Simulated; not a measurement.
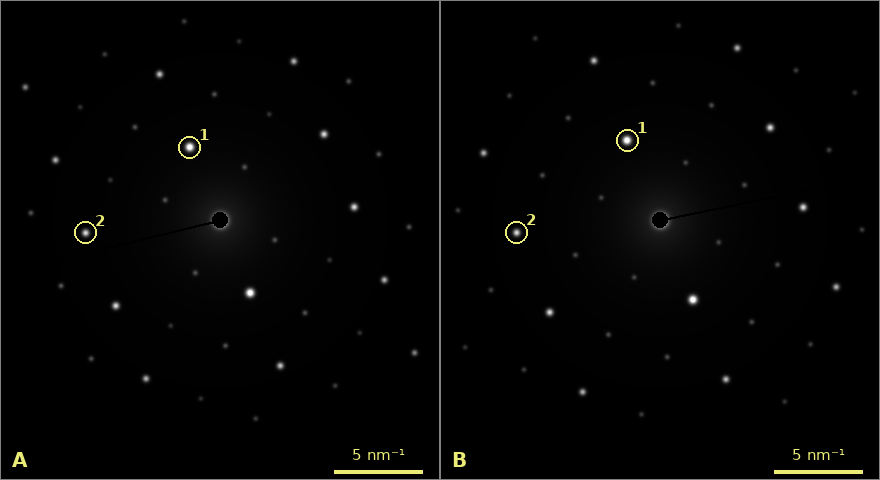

Kinematic electron diffraction patterns (300 kV, B = 0.5 Å², same scale) along [010] of the run's own cell, for the start and the end of one relaxation of Zn2P with DFT PBE, scalar-relativistic, plane waves, PAW. k mesh 20×20×20. The start is a generated model structure, and the relaxation ends in the nearest stationary point of its symmetry, not necessarily the ground state. Spot 1 is 0 0 -1 and spot 2 is -3 0 1 in both.

Start structure:

```
CELL_PARAMETERS angstrom
-1.56298 1.56298 5.08550
1.56298 -1.56298 5.08550
1.56298 1.56298 -5.08550
ATOMIC_POSITIONS crystal
Zn 0.34000 0.34000 0.00000
Zn 0.66000 0.66000 0.00000
P 0.00000 0.00000 0.00000
```

Question: Which pattern belongs to the start structure, and which to the relaxed one?

Answer: A is the start: its cell gives d(1) = 2.210 Å, d(2) = 1.292 Å and an angle of 73.0°. B is the relaxed structure, with d(1) = 2.022 Å (-8.5 %), d(2) = 1.212 Å (-6.2 %) and 72.6°.

Question: What did the relaxation do to the structure and the energy?

Answer: The volume changed by -6.1 % to 15.55 Å³ an atom; with the mean shift removed, the atoms moved by up to 0.07 Å relative to the cell; the space group stayed I4/mmm (No. 139); the free energy fell by 54 meV an atom. Relaxed cell: a = 6.052 Å, b = 6.052 Å, c = 6.052 Å, α = 152.67°, β = 152.67°, γ = 39.04°.

The PBE cell relaxation behind this (3 atoms in its input) took 11 min on one thread of Intel Xeon Platinum 8259CL (Skylake/Cascade Lake), with a peak memory of 0.8 GiB. The command was `dft run input.yaml --threads 1 --pin off --max-ram 2560MiB --backend cpu --events-out ev --progress --plain --runs-dir out`. The host was shared with other jobs. The program was a development build.
